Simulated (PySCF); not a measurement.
C2H8GeSSi: NMR shielding calculation

The run: NMR shielding calculation of C2H8GeSSi, SMILES CC(=S)[SiH2][GeH3]. Method and program: GIAO PBE0/pcSseg-1 NMR shielding, non-relativistic, gas phase (PySCF 2.14.0).

The geometry comes from this level: GFN2-xTB, MD frame at 250 fs, 200 K. It belongs to a series of runs on one base structure; here: MD frame at 250 fs, 200 K. Figures and captions count atoms from 1; the log counts them from 0 in places.

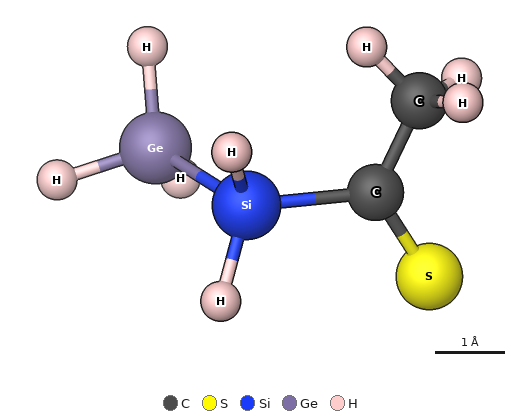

Fig. 1: The structure (ball-and-stick view, seen at a tilt). Sticks mark near contacts. Bond lengths as drawn: C–C 1.50 Å, C–H 1.07 to 1.13 Å, C–S 1.60 Å, C–Si 1.93 Å, Ge–H 1.48 to 1.54 Å, Ge–Si 2.35 Å and H–Si 1.45 Å.

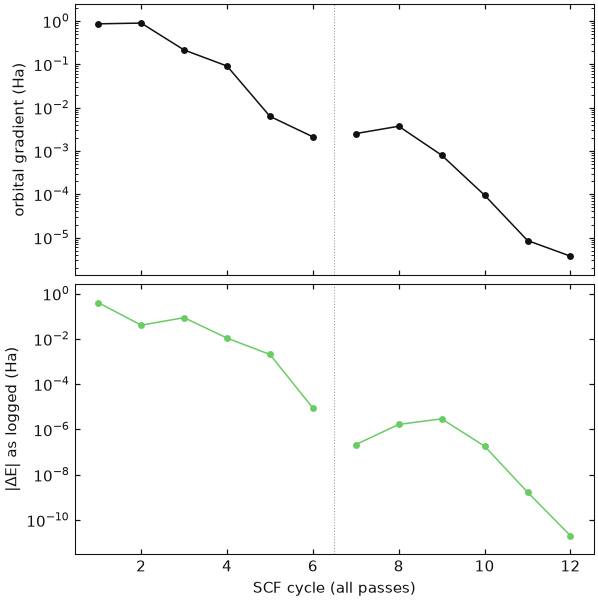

Fig. 2: Convergence of the self-consistent field: orbital gradient and size of the energy change against the SCF cycle. The dotted line marks the change from a coarse to the final integration grid. The first 6 cycles use a coarse grid, the final grid takes over at cycle 7, and the field converges after 12 cycles in all.

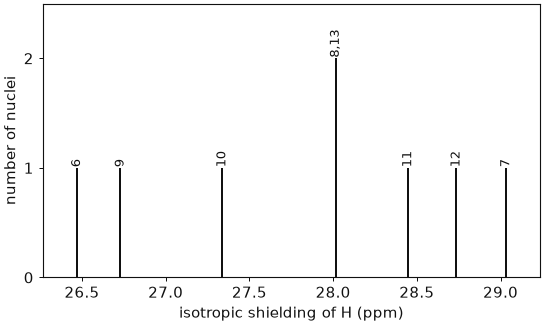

Fig. 3: Isotropic shieldings of the hydrogen nuclei in this fixed geometry, labelled by atom number; shielding grows to the right, so chemical shift grows to the left. The least shielded is H6 (26.5 ppm), the most shielded H7 (29.0 ppm).

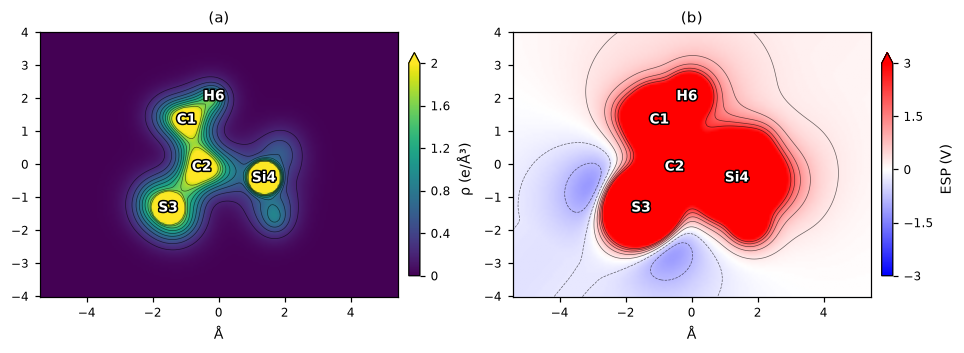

Fig. 4: (a) total electron density; (b) molecular electrostatic potential on the plane of atoms C1, C2 and S3. C–S (1.60 Å): ρ at the midpoint is about 1.7 e/Å³. C–Si (1.93 Å): ρ is about 0.88 e/Å³ halfway.

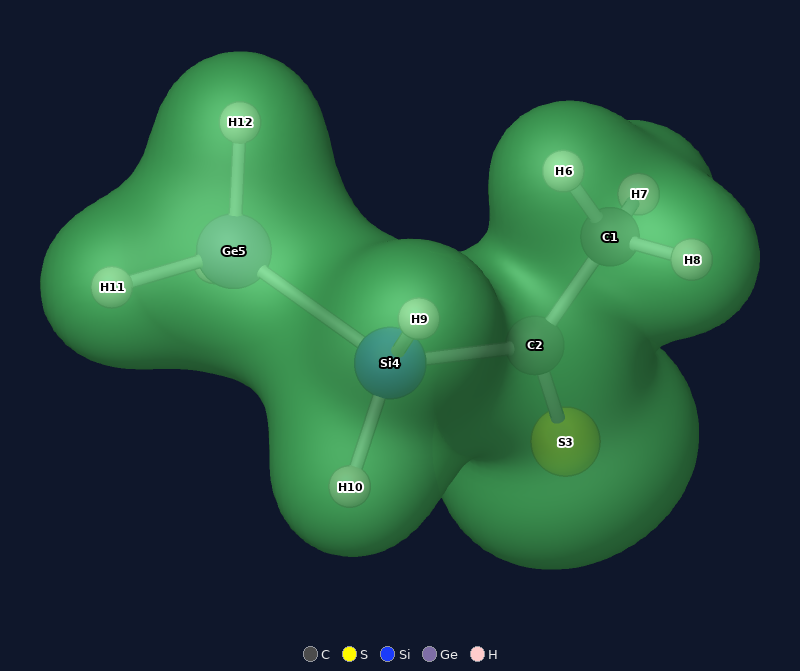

Fig. 5: Isosurface of the electron density at 0.1 e/Å³ (green), seen at a tilt. At this value the surface is in one piece. On the grid the lowest density along these lines, outside the cores, is 1.7 e/Å³ (C–C, 1.50 Å), 1.6 e/Å³ (C–S, 1.60 Å), 0.74 e/Å³ (C–Si, 1.93 Å) and 0.62 e/Å³ (Si–Ge, 2.35 Å).

These pictures come from the run below.

**The input**
```
{"job": {"kind": "nmr", "xc": "PBE0", "basis": "pcSseg-1", "pop": false}, "charge": 0, "multiplicity": 1}
C     -2.014100    -1.037300     0.064600
C     -1.184000    -0.084200    -0.743100
S     -1.232900    -0.024300    -2.341300
Si     0.058300     1.040700     0.212200
Ge     2.054400    -0.122300     0.648800
H     -1.677100    -1.075900     1.138200
H     -2.042000    -2.021700    -0.366400
H     -3.071600    -0.666600     0.175500
H     -0.607700     1.401300     1.454500
H      0.431000     2.208000    -0.568900
H      3.208400     0.769800     1.010300
H      1.952900    -1.038100     1.802800
H      2.688600    -0.897000    -0.516900
```

The first line tells a small driver script what to run in PySCF; the rest is the geometry in Å.

Command:
```bash
OMP_NUM_THREADS=1 python <driver script> task.json out
```

**The program's output**
```
coarse grid: 50280 points
cycle   1  E = -2844.7360294119  dE = -3.953e-01  |g| = 8.594e-01  |ddm| = 3.436e+00
cycle   2  E = -2844.6959468940  dE =  4.008e-02  |g| = 8.942e-01  |ddm| = 1.091e+00
cycle   3  E = -2844.7817692081  dE = -8.582e-02  |g| = 2.139e-01  |ddm| = 8.625e-01
cycle   4  E = -2844.7925167512  dE = -1.075e-02  |g| = 9.114e-02  |ddm| = 3.061e-01
cycle   5  E = -2844.7945468739  dE = -2.030e-03  |g| = 6.286e-03  |ddm| = 9.221e-02
cycle   6  E = -2844.7945556610  dE = -8.787e-06  |g| = 2.115e-03  |ddm| = 1.119e-02
final grid: 102104 points
cycle   7  E = -2844.7945475304  dE =  2.132e-07  |g| = 2.518e-03  |ddm| = 5.003e-03
cycle   8  E = -2844.7945458736  dE =  1.657e-06  |g| = 3.716e-03  |ddm| = 5.340e-03
cycle   9  E = -2844.7945487792  dE = -2.906e-06  |g| = 7.976e-04  |ddm| = 3.731e-03
cycle  10  E = -2844.7945489600  dE = -1.807e-07  |g| = 9.496e-05  |ddm| = 9.001e-04
cycle  11  E = -2844.7945489617  dE = -1.684e-09  |g| = 8.549e-06  |ddm| = 1.029e-04
cycle  12  E = -2844.7945489617  dE = -2.001e-11  |g| = 3.719e-06  |ddm| = 1.519e-05
converged SCF energy = -2844.7945489617

GIAO shielding tensors (ppm)
atom      isotropic    diamagn.    paramagn.     s11        s22        s33       span
  0 C      139.066     247.631    -108.564    103.374    137.595    176.230     72.856
  1 C     -132.838     262.117    -394.955   -342.840   -213.869    158.196    501.037
  2 S     -919.864    1056.939   -1976.802  -2893.318   -536.395    670.122   3563.440
  3 Si     408.287     880.500    -472.214    338.307    417.203    469.350    131.042
  4 Ge    1695.421    2757.277   -1061.857   1629.289   1703.238   1753.735    124.446
  5 H       26.469      29.862      -3.392     24.042     25.881     29.485      5.443
  6 H       29.032      29.309      -0.277     26.271     27.785     33.040      6.769
  7 H       27.992      26.751       1.241     24.844     26.542     32.589      7.744
  8 H       26.730      29.326      -2.596     23.870     25.689     30.630      6.761
  9 H       27.337      28.902      -1.565     23.807     25.825     32.379      8.572
 10 H       28.447      29.079      -0.632     22.264     22.399     40.677     18.414
 11 H       28.735      30.096      -1.360     21.822     23.404     40.981     19.159
 12 H       28.038      29.027      -0.990     21.950     22.919     39.244     17.295
```

**Summary**

| quantity | value |
| --- | --- |
| outcome | converged |
| total energy | −2844.794549 hartree |
| HOMO | −6.34 eV |
| LUMO | −2.53 eV |
| dipole moment | 2.07 D |
| isotropic shielding, C | −132.8 to 139.1 ppm |
| isotropic shielding, S | −919.9 ppm |
| isotropic shielding, Si | 408.3 ppm |
| isotropic shielding, Ge | 1695.4 ppm |
| isotropic shielding, H | 26.5 to 29.0 ppm |
| hardware | 1 CPU thread, shared host |
| wall time | 74 s |
| peak memory | 0.73 GiB |

Spin–orbit coupling is left out, which matters for the heavy atoms.

Hardware: one thread of Intel Xeon at 2.5 GHz. The machine was shared with other jobs.
